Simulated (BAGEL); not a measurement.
**singlet SiPH3Cl+: levels of theory compared**

We compute a comparison of 6 runs (HF/STO-3G, HF/3-21G, B3LYP/6-31G*, B3LYP/aug-cc-pVDZ, PBE0/aug-cc-pVDZ, RI-MP2/aug-cc-pVDZ) of singlet SiPH3Cl+. 

The calculation is run with BAGEL 1.2.2.

2 further runs of the same task are left out: 2 set aside as unsound or not needed.

## 1. The molecule

The species is SiPH3Cl+ (6 atoms), meant as a singlet with charge +1. As SMILES of the parent species, `[PH][SiH2]Cl`. The shape is that of a GFN2-xTB optimisation. This is one conformer, not always the lowest. That shape belongs to the parent species and isn't relaxed for this state.

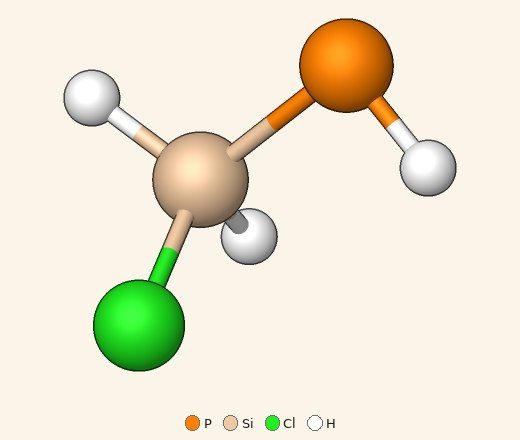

Viewed from a chosen angle; phosphorus orange, silicon light orange, chlorine green, hydrogen white.

## 2. A single-point energy at HF/STO-3G (density fitting with qzvpp-jkfit) (run 1)

Contents of calc.json:

```json
{ "bagel" : [

{
  "title" : "molecule",
  "basis" : "sto-3g",
  "df_basis" : "qzvpp-jkfit",
  "angstrom" : true,
  "geometry" : [
    { "atom" : "P", "xyz" : [   -1.339730,   -1.164950,   -0.165130 ] },
    { "atom" : "Si", "xyz" : [    0.470670,    0.053950,    0.283950 ] },
    { "atom" : "Cl", "xyz" : [   -0.004750,    2.023370,    0.399910 ] },
    { "atom" : "H", "xyz" : [   -1.621900,   -0.494180,   -1.352200 ] },
    { "atom" : "H", "xyz" : [    1.500480,   -0.061210,   -0.748210 ] },
    { "atom" : "H", "xyz" : [    0.995240,   -0.356970,    1.581680 ] }
  ]
},
{
  "title" : "hf",
  "charge" : 1
},
{
  "title" : "print",
  "file" : "orbitals.molden",
  "orbitals" : true
}

]}
```

The run is started by

```bash
BAGEL_NUM_THREADS=1 BAGEL calc.json > calc.out
```

What it wrote:

```text
* using 1 threads per process

  ===============================================================
  ===============================================================

  *** Geometry ***

  { "atom" : "P", "xyz" : [     -2.531723,     -2.201436,     -0.312050 ] },
  { "atom" : "Si", "xyz" : [      0.889437,      0.101951,      0.536588 ] },
  { "atom" : "Cl", "xyz" : [     -0.008976,      3.823615,      0.755720 ] },
  { "atom" : "H", "xyz" : [     -3.064947,     -0.933865,     -2.555288 ] },
  { "atom" : "H", "xyz" : [      2.835496,     -0.115670,     -1.413912 ] },
  { "atom" : "H", "xyz" : [      1.880731,     -0.674576,      2.988942 ] },

  Number of auxiliary basis functions:      438

  Since a DF basis is specified, we compute 2- and 3-index integrals:
    o Being stored without compression. Storage requirement is 0.003 GB

  Number of basis functions:       30
  Number of electrons      :       49

    * METHOD: MOLECULE                             0.13

  *** RHF ***

  === Nuclear Repulsion ===
   183.6982006641

      * DIIS with orbital gradients will be used.

  === RHF iteration (sto-3g) ===
      0      -1078.55739616          0.01135422           0.02
      1      -1078.62838908          0.00184913           0.02
      2      -1078.63019057          0.00054420           0.02
      3      -1078.63041789          0.00011316           0.02
      4      -1078.63042898          0.00005156           0.02
      5      -1078.63043213          0.00003180           0.02
      6      -1078.63043420          0.00001292           0.02
      7      -1078.63043461          0.00000219           0.02
      8      -1078.63043462          0.00000067           0.02
      9      -1078.63043462          0.00000019           0.02
     10      -1078.63043462          0.00000007           0.02
     11      -1078.63043462          0.00000002           0.02
     12      -1078.63043462          0.00000001           0.02
    * SCF iteration converged.

    * Permanent dipole moment:
           (    0.916206,     2.753249,     0.835727) a.u.

    * METHOD: HF                                   0.29

    * METHOD: PRINT                                0.00

  ===============================================================
```

It took 0.54 s on 1 thread of Arm Neoverse V1, shared host.

## 3. A single-point energy at HF/3-21G (density fitting with qzvpp-jkfit) (run 2)

Contents of input.json:

```json
{ "bagel" : [

{
  "title" : "molecule",
  "basis" : "3-21g",
  "df_basis" : "qzvpp-jkfit",
  "angstrom" : true,
  "geometry" : [
    { "atom" : "P", "xyz" : [   -1.339730,   -1.164950,   -0.165130 ] },
    { "atom" : "Si", "xyz" : [    0.470670,    0.053950,    0.283950 ] },
    { "atom" : "Cl", "xyz" : [   -0.004750,    2.023370,    0.399910 ] },
    { "atom" : "H", "xyz" : [   -1.621900,   -0.494180,   -1.352200 ] },
    { "atom" : "H", "xyz" : [    1.500480,   -0.061210,   -0.748210 ] },
    { "atom" : "H", "xyz" : [    0.995240,   -0.356970,    1.581680 ] }
  ]
},
{ "title" : "hf", "charge" : 1 },
{ "title" : "print", "file" : "orbitals.molden", "orbitals" : true }

]}
```

The run is started by

```bash
BAGEL_NUM_THREADS=1 BAGEL input.json > input.out
```

What it wrote:

```text
* using 1 threads per process

  ===============================================================
  ===============================================================

  *** Geometry ***

  { "atom" : "P", "xyz" : [     -2.531723,     -2.201436,     -0.312050 ] },
  { "atom" : "Si", "xyz" : [      0.889437,      0.101951,      0.536588 ] },
  { "atom" : "Cl", "xyz" : [     -0.008976,      3.823615,      0.755720 ] },
  { "atom" : "H", "xyz" : [     -3.064947,     -0.933865,     -2.555288 ] },
  { "atom" : "H", "xyz" : [      2.835496,     -0.115670,     -1.413912 ] },
  { "atom" : "H", "xyz" : [      1.880731,     -0.674576,      2.988942 ] },

  Number of auxiliary basis functions:      438

  Since a DF basis is specified, we compute 2- and 3-index integrals:
    o Being stored without compression. Storage requirement is 0.007 GB

  Number of basis functions:       45
  Number of electrons      :       49

    * METHOD: MOLECULE                             0.13

  *** RHF ***

  === Nuclear Repulsion ===
   183.6982006641

      * DIIS with orbital gradients will be used.

  === RHF iteration (3-21g) ===
      0      -1084.99576870          0.01233462           0.03
      1      -1085.07109891          0.00418387           0.03
      2      -1085.07805863          0.00107260           0.02
      3      -1085.07873037          0.00031254           0.02
      4      -1085.07880758          0.00013762           0.02
      5      -1085.07882817          0.00007140           0.03
      6      -1085.07883569          0.00004510           0.02
      7      -1085.07884046          0.00001484           0.02
      8      -1085.07884089          0.00000659           0.02
      9      -1085.07884096          0.00000304           0.03
     10      -1085.07884097          0.00000101           0.02
     11      -1085.07884097          0.00000036           0.02
     12      -1085.07884097          0.00000013           0.03
     13      -1085.07884097          0.00000004           0.02
     14      -1085.07884097          0.00000002           0.02
     15      -1085.07884097          0.00000001           0.03
     16      -1085.07884097          0.00000001           0.03
    * SCF iteration converged.

    * Permanent dipole moment:
           (    0.681826,     2.428500,     0.838755) a.u.

    * METHOD: HF                                   0.52

    * METHOD: PRINT                                0.01

  ===============================================================
```

Wall time 0.78 s (1 thread of Arm Neoverse V1, shared host).

Run 3 isn't shown in full; the table further down has it.

## 4. A single-point energy at B3LYP/aug-cc-pVDZ (density fitting with qzvpp-jkfit) (run 4)

input.json, as its differences from that of step 3:

```diff
@@ -4,3 +4,3 @@
   "title" : "molecule",
-  "basis" : "3-21g",
+  "basis" : "aug-cc-pvdz.json",
   "df_basis" : "qzvpp-jkfit",
@@ -16,3 +16,3 @@
 },
-{ "title" : "hf", "charge" : 1 },
+{ "title" : "ks", "xc_func" : "b3lyp", "charge" : 1 },
 { "title" : "print", "file" : "orbitals.molden", "orbitals" : true }
```

The basis set aug-cc-pVDZ is read from a file made from the Basis Set Exchange's data (not shown).

The run is started by

```bash
BAGEL_NUM_THREADS=1 BAGEL input.json > input.out
```

What it wrote:

```text
* using 1 threads per process

  ===============================================================
  ===============================================================

  *** Geometry ***

  { "atom" : "P", "xyz" : [     -2.531723,     -2.201436,     -0.312050 ] },
  { "atom" : "Si", "xyz" : [      0.889437,      0.101951,      0.536588 ] },
  { "atom" : "Cl", "xyz" : [     -0.008976,      3.823615,      0.755720 ] },
  { "atom" : "H", "xyz" : [     -3.064947,     -0.933865,     -2.555288 ] },
  { "atom" : "H", "xyz" : [      2.835496,     -0.115670,     -1.413912 ] },
  { "atom" : "H", "xyz" : [      1.880731,     -0.674576,      2.988942 ] },

  Number of auxiliary basis functions:      438

  Since a DF basis is specified, we compute 2- and 3-index integrals:
    o Being stored without compression. Storage requirement is 0.041 GB

  Number of basis functions:      108
  Number of electrons      :       49

    * METHOD: MOLECULE                             0.22

  *** Kohn-Sham DFT ***

    * Removing 9807 points whose weight is below 1.00e-10
    * Grid points: 79629

  === Nuclear Repulsion ===
   183.6982006641

       - DIIS with orbital gradients will be used.

  === KS iteration (b3lyp / aug-cc-pvdz.json) ===
      0      -1075.19416994          0.06800524           0.36
      1      -1056.69279322          0.11099822           0.34
      2       -971.66929852          0.13530042           0.34
      3      -1077.54345207          0.10122012           0.34
      4      -1087.15595101          0.07933520           0.34
      5      -1091.32566602          0.03701962           0.34
      6      -1092.34001898          0.01549874           0.33
      7      -1092.52095622          0.00849921           0.34
      8      -1092.55923316          0.00246101           0.34
      9      -1092.56298558          0.00089270           0.34
     10      -1092.56360763          0.00019627           0.34
     11      -1092.56364772          0.00006407           0.34
     12      -1092.56365497          0.00002147           0.34
     13      -1092.56365573          0.00001306           0.34
     14      -1092.56365592          0.00000713           0.34
     15      -1092.56365595          0.00000204           0.34
     16      -1092.56365596          0.00000103           0.34
     17      -1092.56365596          0.00000052           0.34
     18      -1092.56365596          0.00000018           0.34
     19      -1092.56365596          0.00000007           0.34
     20      -1092.56365596          0.00000003           0.34
     21      -1092.56365596          0.00000002           0.34
     22      -1092.56365596          0.00000000           0.34
    * SCF iteration converged.

    * Permanent dipole moment:
           (    0.614646,     1.722629,     0.591863) a.u.

    * METHOD: KS                                   8.28

    * METHOD: PRINT                                0.03

  ===============================================================
```

Wall time 8.7 s (1 thread of Arm Neoverse V1, shared host); peak memory 0.41 GiB.

Run 5 isn't shown in full; the table further down has it.

## 5. The energy at RI-MP2/aug-cc-pVDZ (density fitting with qzvpp-jkfit) (run 6)

input.json, as its differences from that of step 4:

```diff
@@ -16,4 +16,4 @@
 },
-{ "title" : "ks", "xc_func" : "b3lyp", "charge" : 1 },
-{ "title" : "print", "file" : "orbitals.molden", "orbitals" : true }
+{ "title" : "hf", "charge" : 1 },
+{ "title" : "mp2", "charge" : 1, "ncore" : 15 }
```

The basis set aug-cc-pVDZ is read from a file made from the Basis Set Exchange's data (not shown).

The run is started by

```bash
BAGEL_NUM_THREADS=1 BAGEL input.json > input.out
```

What it wrote:

```text
* using 1 threads per process

  ===============================================================
  ===============================================================

  *** Geometry ***

  { "atom" : "P", "xyz" : [     -2.531723,     -2.201436,     -0.312050 ] },
  { "atom" : "Si", "xyz" : [      0.889437,      0.101951,      0.536588 ] },
  { "atom" : "Cl", "xyz" : [     -0.008976,      3.823615,      0.755720 ] },
  { "atom" : "H", "xyz" : [     -3.064947,     -0.933865,     -2.555288 ] },
  { "atom" : "H", "xyz" : [      2.835496,     -0.115670,     -1.413912 ] },
  { "atom" : "H", "xyz" : [      1.880731,     -0.674576,      2.988942 ] },

  Number of auxiliary basis functions:      438

  Since a DF basis is specified, we compute 2- and 3-index integrals:
    o Being stored without compression. Storage requirement is 0.041 GB

  Number of basis functions:      108
  Number of electrons      :       49

    * METHOD: MOLECULE                             0.22

  *** RHF ***

  === Nuclear Repulsion ===
   183.6982006641

      * DIIS with orbital gradients will be used.

  === RHF iteration (aug-cc-pvdz.json) ===
      0      -1090.43125733          0.01489523           0.08
      1      -1090.58581608          0.00575089           0.07
      2      -1090.61461938          0.00146949           0.07
      3      -1090.61714792          0.00038118           0.07
      4      -1090.61735631          0.00015068           0.07
      5      -1090.61740218          0.00007587           0.08
      6      -1090.61741934          0.00004694           0.08
      7      -1090.61742810          0.00002780           0.08
      8      -1090.61743228          0.00000958           0.08
      9      -1090.61743260          0.00000455           0.08
     10      -1090.61743264          0.00000241           0.08
     11      -1090.61743266          0.00000092           0.08
     12      -1090.61743266          0.00000036           0.08
     13      -1090.61743266          0.00000019           0.08
     14      -1090.61743266          0.00000012           0.08
     15      -1090.61743266          0.00000008           0.08
     16      -1090.61743266          0.00000004           0.08
     17      -1090.61743266          0.00000002           0.07
     18      -1090.61743266          0.00000001           0.07
    * SCF iteration converged.

    * Permanent dipole moment:
           (    0.870132,     2.112002,     0.703585) a.u.

    * METHOD: HF                                   1.61

  *** RHF ***

  === Nuclear Repulsion ===
   183.6982006641

      * DIIS with orbital gradients will be used.

  === RHF iteration (aug-cc-pvdz.json) ===
      0      -1090.61743266          0.00000001           0.07
    * SCF iteration converged.

    * Permanent dipole moment:
           (    0.870132,     2.112002,     0.703584) a.u.

  === DF-MP2 calculation ===

    * freezing 15 orbitals
    * 3-index integral transformation done
    * assembly done

      MP2 correlation energy:   -0.3373340214      0.03

      MP2 total energy:       -1090.9547666824

    * METHOD: MP2                                  0.19

  ===============================================================
```

Wall time 2.1 s (1 thread of Arm Neoverse V1, shared host); peak memory 0.14 GiB.

## 6. Overview of the runs

```tsv
run	level	frozen core orbitals	energy (Eh)	HOMO energy (eV)	LUMO energy (eV)	HOMO–LUMO gap (eV)	wall time
1	HF/STO-3G (density fitting with qzvpp-jkfit)	–	-1078.630435	-15.31	-5.69	9.62	0.54 s
2	HF/3-21G (density fitting with qzvpp-jkfit)	–	-1085.078841	-17.13	-8.73	8.41	0.78 s
3	B3LYP/6-31G* (density fitting with qzvpp-jkfit, spherical functions)	–	-1092.493404	-13.86	-12.05	1.81	4.8 s
4	B3LYP/aug-cc-pVDZ (density fitting with qzvpp-jkfit)	–	-1092.563656	-13.86	-11.96	1.90	8.7 s
5	PBE0/aug-cc-pVDZ (density fitting with qzvpp-jkfit)	–	-1092.104596	-14.09	-11.81	2.28	8.1 s
6	RI-MP2/aug-cc-pVDZ (density fitting with qzvpp-jkfit)	15	-1090.954767	–	–	–	2.1 s
```

## 7. Results

| quantity | value |
| --- | --- |
| run 6: total energy | -1090.95477 Eh |
| run 6: correlation energy (15 core orbitals frozen) | -337.3 mEh |

What this shows: Over runs 1, 2, 3, 4, 5 the HOMO–LUMO gap runs from 1.81 eV (B3LYP/6-31G*) to 9.62 eV (HF/STO-3G). The two ends differ in method and basis. Totals of different functionals can't be ranked against each other. In run 1 the basis is minimal, so the values are rough. All runs together took 25 s, the longest 8.7 s.
